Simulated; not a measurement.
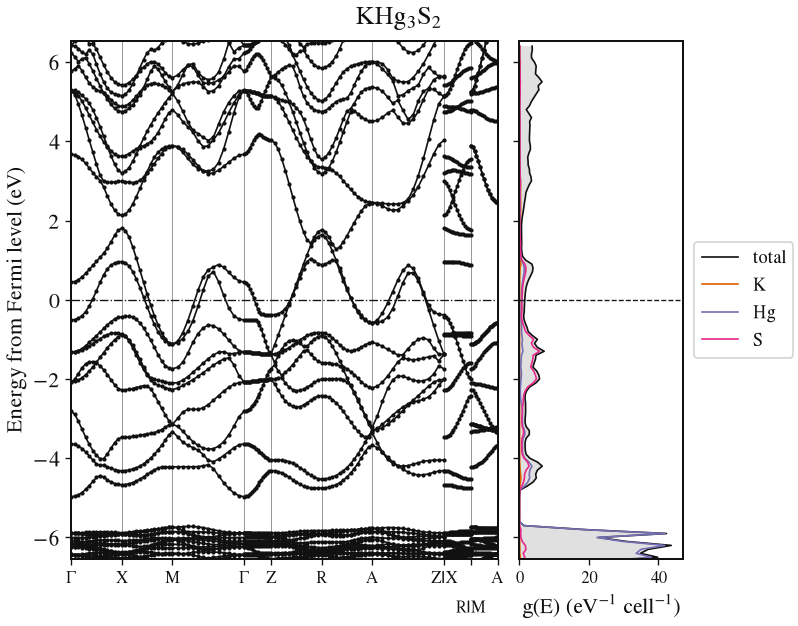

Write a caption that states what the plot shows.

Band structure and density of states of KHg3S2, space group P-4m2 (No. 115), 6 atoms in the cell. Method: DFT PBE, scalar-relativistic, plane waves, PAW, no spin polarisation, 10×10×6 k mesh, Gaussian smearing of 0.1 eV. Energies are counted from the Fermi level. The partial curves are projected on Löwdin-orthogonalised atomic shells; they sum to less than the total at higher energies, where shells without a projector contribute.

A metal: 2 bands cross the Fermi level along this path. Bands cross the Fermi level on Γ–X, X–M, M–Γ, Γ–Z, Z–R, R–A and A–Z, and not on X–R and M–A. At R the nearest levels lie 0.83 eV below and 0.89 eV above the Fermi level. The density of states at the Fermi level is about 1.6 per eV and cell (mean within 0.25 eV), or 0.26 per atom.

The structure is an invented one, so it need not be a known or stable phase. Spin-orbit coupling is left out, which matters for Hg.

Timing: the PBE single point behind this (6 atoms in its input) took 2.4 min on one thread of Intel Xeon Platinum 8581C (Emerald Rapids), with a peak memory of 1 GiB. The host was shared, so the time is rough. The program was a development build.
